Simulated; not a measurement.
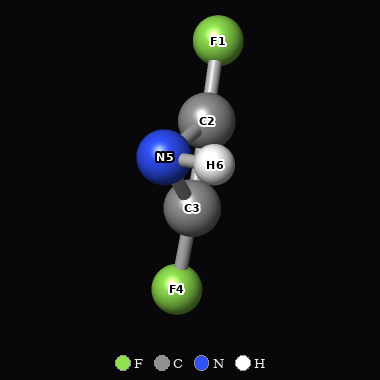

The system is C₂HF₂N (SMILES FC1=C(F)N1) with the probe H2O; the picture shows it without the atoms that are moved over the map. The probe is moved over a plane parallel to the molecule's main plane, 2.55 Å above it. The first coordinate is: x of the probe's H atom; the second: y of the probe's H atom. Nothing is relaxed (molecule and probe rigid, the probe upright with H nearest the plane). The scan uses an 11 × 9 grid. Points are written as (first, second). All energies are given in meV relative to the lowest grid point. These are results of RKS PBE0-D4/def2-SVPD, not measurements.

Range: x of the probe's H atom from −3.40 to 3.40 Å; y of the probe's H atom from −2.72 to 2.72 Å.

What landscape does the calculation give?

Answer. The lowest grid point is at (0.00 Å, −0.68 Å). The highest grid point, (0.00 Å, 2.04 Å), lies 138 meV above the lowest. Fitted over the points near the minimum, the curvatures are about 0.073 and 0.1 eV/Å² along the soft and the stiff direction.

| y of the probe's H atom ↓, x of the probe's H atom → | −3.40 | −2.72 | −2.04 | −1.36 | −0.68 | 0.00 | 0.68 | 1.36 | 2.04 | 2.72 | 3.40 |
| --- | --- | --- | --- | --- | --- | --- | --- | --- | --- | --- | --- |
| 2.72 | 89 | 88 | 85 | 88 | 98 | 101 | 86 | 66 | 57 | 60 | 64 |
| 2.04 | 89 | 87 | 87 | 96 | 121 | 138 | 108 | 71 | 55 | 56 | 61 |
| 1.36 | 85 | 83 | 85 | 96 | 117 | 131 | 103 | 69 | 53 | 52 | 57 |
| 0.68 | 78 | 75 | 78 | 82 | 82 | 76 | 64 | 56 | 50 | 47 | 52 |
| 0.00 | 69 | 64 | 66 | 62 | 39 | 17 | 19 | 39 | 43 | 40 | 46 |
| −0.68 | 63 | 55 | 53 | 48 | 22 | 0 | 7 | 30 | 36 | 35 | 44 |
| −1.36 | 63 | 54 | 50 | 46 | 33 | 21 | 24 | 35 | 37 | 40 | 49 |
| −2.04 | 69 | 61 | 57 | 54 | 49 | 45 | 44 | 46 | 47 | 50 | 58 |
| −2.72 | 75 | 71 | 67 | 65 | 62 | 60 | 59 | 58 | 59 | 62 | 66 |

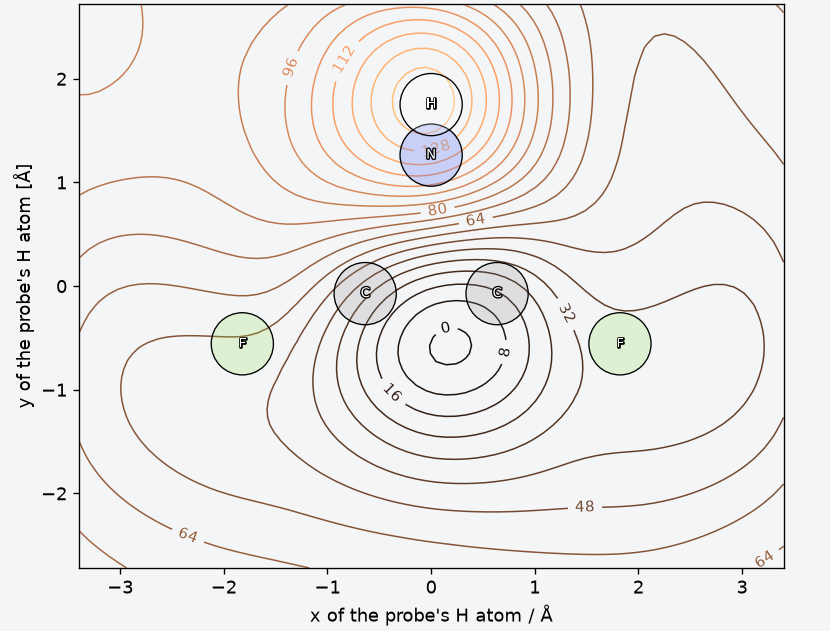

Drawn: contour lines labelled in meV, labelled circles for the molecule's atoms, projected on the plane. Between grid points the surface is interpolated.

Each point was launched as `dft run input.yaml --threads 1 --pin off --max-ram 2560MiB --backend cpu --events-out ev --progress --plain --runs-dir out`. The whole map (99 points run) took 10 min on 1 thread of Arm Neoverse V2 (shared host).
